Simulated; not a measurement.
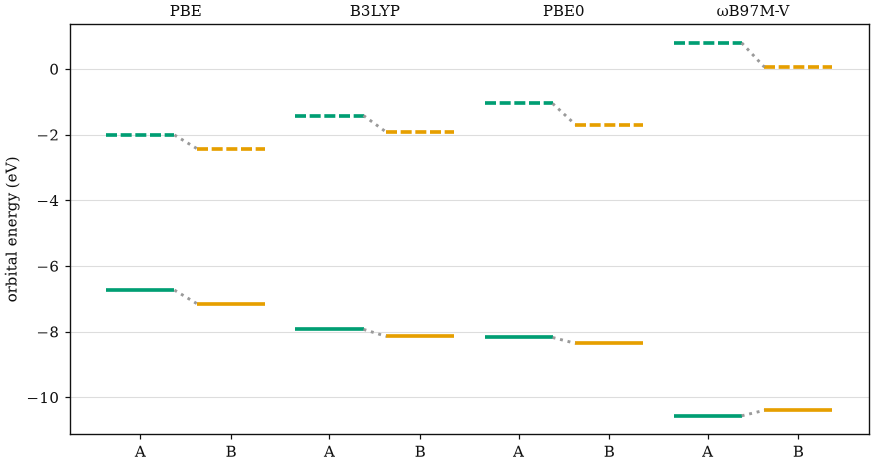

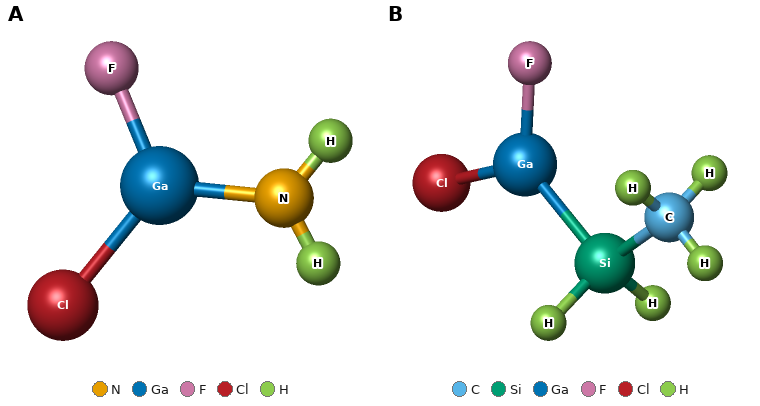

One change: A, GaNH₂ClF (SMILES [NH2][Ga]([F])[Cl]), becomes B, CH₅ClFGaSi (SMILES C[SiH2][Ga]([F])[Cl]). NH₂ on Ga is replaced by CH₅Si (bound through Si). HOMO (solid) and LUMO (dashed) computed in def2-TZVPP at PBE0-D4/def2-TZVP geometries, both minima by their frequencies, gas phase. Empty levels above zero depend strongly on the basis.

Question: What does the change do to HOMO and LUMO?

Answer: PBE: the HOMO falls by 0.42 eV, the LUMO falls by 0.42 eV, and the separation goes from 4.72 to 4.72 eV. B3LYP: the HOMO falls by 0.21 eV, the LUMO falls by 0.50 eV, and the separation goes from 6.51 to 6.22 eV. PBE0: the HOMO falls by 0.18 eV, the LUMO falls by 0.64 eV, and the separation goes from 7.13 to 6.66 eV. ωB97M-V: the HOMO rises by 0.17 eV, the LUMO falls by 0.74 eV, and the separation goes from 11.36 to 10.45 eV.

Question: Do the functionals agree on the effect?

Answer: Not on every direction; the HOMO shift lies between −0.42 and 0.17 eV and the LUMO shift between −0.74 and −0.42 eV, while the separations themselves differ by up to 6.6 eV between functionals.

Known limits of this run: one conformer of each flexible molecule.
